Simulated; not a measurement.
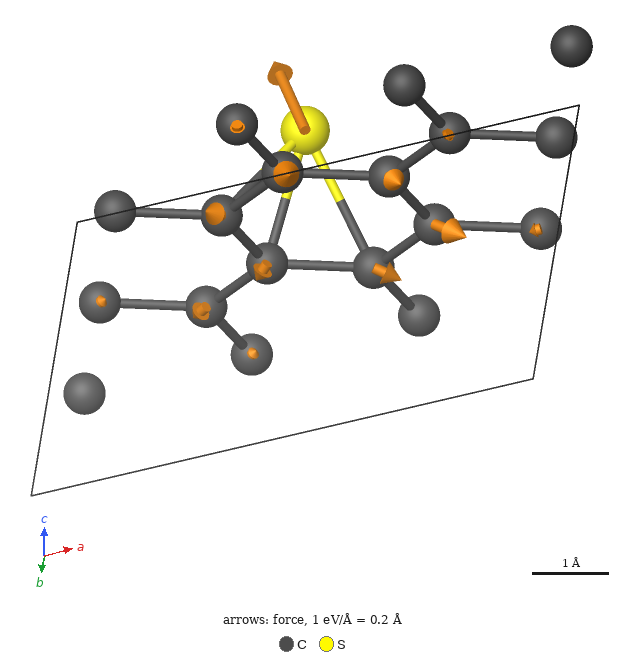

Starting geometry of a slab of composition C18S with the computed forces as orange arrows. Style: ball-and-stick. Shown: the cell of the calculation, outlined in the plane, without the vacuum (origin shifted), from a free direction.

It is S on graphene monolayer, set down by a guess. The run was meant to prepare an end point of a later path (adatom hop) calculation, from a guessed geometry; whether the relaxed structure still is that end point isn't judged here.

These are results of an electronic-structure code, DFT PBE-D3(BJ), scalar-relativistic, plane waves, PAW, not measurements. (plane-wave cutoff 420 eV; k-point mesh 2 × 2 × 1; occupations fermi dirac; smearing width 0.05 eV; collinear spin; atoms relaxed in a fixed cell; force threshold 0.03 eV/Å; at most 60 steps)

Question: What follows when this structure is relaxed?

Answer: It isn't relaxed: the largest force vector, on the S atom, is 7.64 eV/Å. The final displacements follow the starting forces only in part (cosine between the two patterns 0.51). The S atom moves most relative to the structure's centre: 0.89 Å at 61° to the normal (+c side). Largest moves by element: S 0.89 Å, C 0.28 Å. The lattice vectors keep their values. Some distances before and after: C–S 2.377 → 3.324 Å, C–S 2.520 → 3.324 Å, C–S 2.046 → 2.797 Å, C–S 2.363 → 2.797 Å. Bond angles that change, for instance: C–C–S 76.2° → 110.9°, C–C–S 84.4° → 111.0°, C–C–S 124.7° → 111.0°. After 8 accepted moves (9 points after the start) the energy has fallen by 3.222 eV per cell of the calculation. The largest force component goes from 6.8 to 0.026 eV/Å. 1 step only repeated the SCF at the same geometry. The program noted that the starting moments weren't kept. The run took 99 s on 2 threads of Arm Neoverse V2 (shared host), peak memory 0.95 GiB.

Limits of the set-up: the periodic images lie only 7.4 Å apart, so the values are limited by the cell's size.
